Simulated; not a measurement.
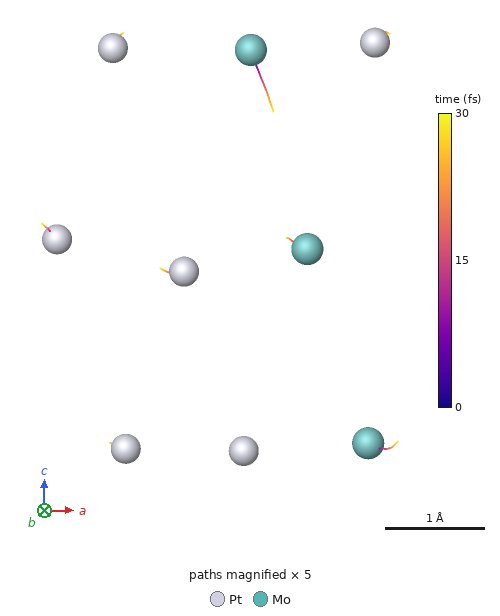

Molecular dynamics of a slab of composition MoPt2 (9 atoms in the cell), 30 fs long. Lines trace each atom's path, coloured by time; spheres stand at the starting positions. The excursions are magnified 5 times. Seen along the b axis in the simulation cell, with the vacuum cut short.

All numbers below come from an electronic-structure code, DFT, PAW plane waves, PBE. Settings: plane-wave cutoff 420 eV; k-point mesh 4 × 3 × 1; cold smearing 0.15 eV; Langevin thermostat (NVT); set temperature 300 K; time step 1 fs.

**What do the traces tell about the motion?**

In the second half of the run the atoms are, in the root-mean-square, this far from where they began (common drift taken out): Mo 0.09 Å, Pt 0.04 Å. The run lasts only 30 fs, too short to tell vibration from diffusion. The mean temperature in the second half is 447 K (standard deviation 41 K). That is above the set 300 K, because the structure releases potential energy faster than the thermostat removes it. The potential energy is still drifting at the end, so the run hasn't reached equilibrium. The potential energy in the second half lies on average 24.0 meV per atom below the first frame.

Limits of the set-up: the k-point mesh is coarse for a cell with partly filled bands.

The run took of the order of 13 core-minutes on a shared host.
